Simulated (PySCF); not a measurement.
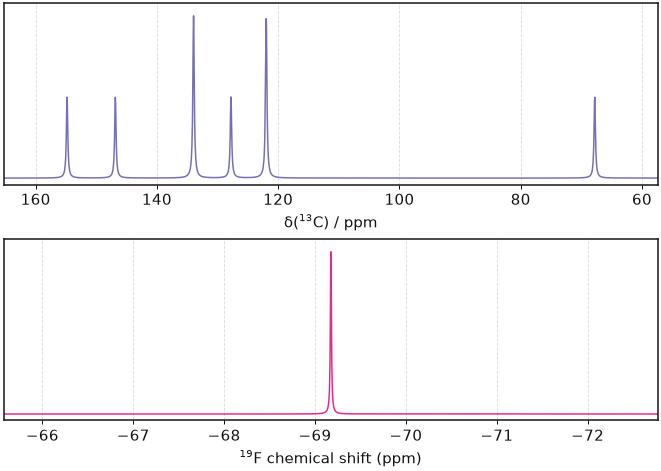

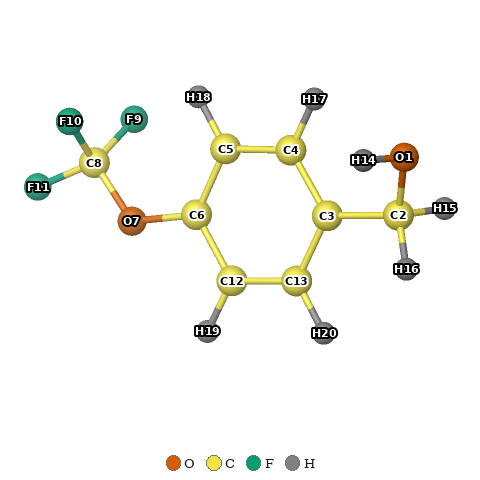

Spectrum and numbered structure of C₈H₇F₃O₂ (4-(trifluoromethoxy)benzyl alcohol), SMILES OCc1ccc(OC(F)(F)F)cc1. GIAO shifts, PBE0/pcSseg-1 (IEF-PCM acetonitrile) in PySCF, at a PBE0-D3(BJ)/def2-SVP geometry (no frequency check), against TMS for ¹³C and CFCl₃ for ¹⁹F computed at the same level (¹⁹F: this reference is a hard case for the method, so all values can be off together by tens of ppm, and differences between signals are safer). fully decoupled, line heights follow the number of nuclei, widths are arbitrary (no quadrupolar broadening); values of one conformer, averaged over nuclei that symmetry or rotation about single bonds exchange, these motions taken as fast; other conformers aren't averaged in.

Assign the ¹³C signals to the numbered atoms.

| δ (ppm) | nuclei | atoms |
| --- | --- | --- |
| 154.8 | 1 | C6 |
| 146.9 | 1 | C3 |
| 134.0 | 2 | C4, C13 |
| 127.8 | 1 | C8 |
| 122.0 | 2 | C5, C12 |
| 67.8 | 1 | C2 |

Where does the ¹⁹F line lie?

At −69.2 ppm (F9, F10 and F11).

The PBE0/pcSseg-1 NMR shielding run behind this (20 atoms in its input) took 61 s on one thread of Intel Xeon Platinum 8488C, with a peak memory of 1.3 GiB. The host was shared, so the time is rough.
